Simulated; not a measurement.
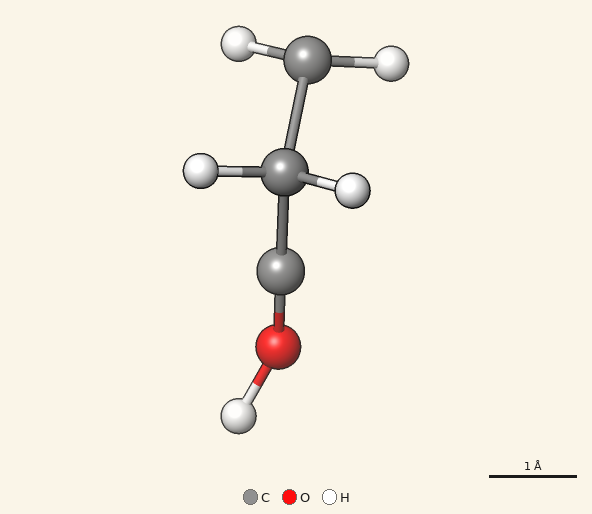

Starting geometry of the run.

Input:

```yaml
crystal:
  periodic: [false, false, false]
  atoms:
    - {symbol: C, position_ang: [-0.513715, 0.520022, -0.728416]}
    - {symbol: C, position_ang: [-0.157362, -0.348179, 0.498311]}
    - {symbol: C, position_ang: [1.250748, -0.478819, 0.654245]}
    - {symbol: O, position_ang: [2.356337, -0.562059, 0.749187]}
    - {symbol: H, position_ang: [-0.144011, 0.070644, -1.648611]}
    - {symbol: H, position_ang: [3.135799, -1.127199, 0.867324]}
    - {symbol: H, position_ang: [-0.122094, 1.530307, -0.621930]}
    - {symbol: H, position_ang: [-0.523377, 0.078296, 1.444217]}
    - {symbol: H, position_ang: [-0.544992, -1.375062, 0.421898]}
basis:
  gaussian: {orbitals: def2-SVP}
total_charge: 1
hamiltonian: {xc: pbe, dispersion: d4}
relax: {f_tol: 0.03, max_steps: 250}
```

It was started with:

```sh
dft run in.yaml --threads 2 --pin off --events-out ev --progress --plain --max-ram 4352MiB
```

Output (its end):

```
mean field -5219.70559410 eV, -191.8206425398 hartree, gradient 1.0e-5 eV, S^2 0.000000; 1 other end points of the search recorded, 0 dependent functions left out
the calculation of the forces begins
reference -5219.70562058 eV, -191.8206435129 hartree; 15, 15 occupied and 66, 66 virtual orbitals, 907 factors
Total energy: -5219.80873210 eV, -191.8244327912 hartree
Atom 0 at     0.123124     0.398732    -0.597468 Å, force    -0.010415    -0.000636     0.006996 eV/Å
Atom 1 at    -0.211210    -0.497808     0.662518 Å, force    -0.001550     0.009415     0.005793 eV/Å
Atom 2 at     1.117874    -0.290245     0.159138 Å, force     0.014558     0.008192     0.002562 eV/Å
Atom 3 at     2.369141    -0.369057     0.330311 Å, force    -0.002073    -0.008656    -0.007431 eV/Å
Atom 4 at    -0.195118    -0.008562    -1.577831 Å, force     0.003999    -0.004010    -0.000096 eV/Å
Atom 5 at     2.627020    -0.923182     1.113826 Å, force    -0.001652     0.000349     0.003093 eV/Å
Atom 6 at     0.110970     1.506673    -0.549892 Å, force    -0.002365    -0.000318    -0.002349 eV/Å
Atom 7 at    -0.474576    -0.054656     1.644486 Å, force    -0.000644    -0.001945    -0.000211 eV/Å
Atom 8 at    -0.729893    -1.453944     0.451137 Å, force     0.000143    -0.002391    -0.008358 eV/Å
Dipole moment:    -0.002532    -0.204730     0.269229 e Å
```

Time and hardware: the run behind this (9 atoms in its input) took 13 s of wall time on 2 threads of Arm Neoverse V1. The host was shared, so the time is rough. The program was a development build.
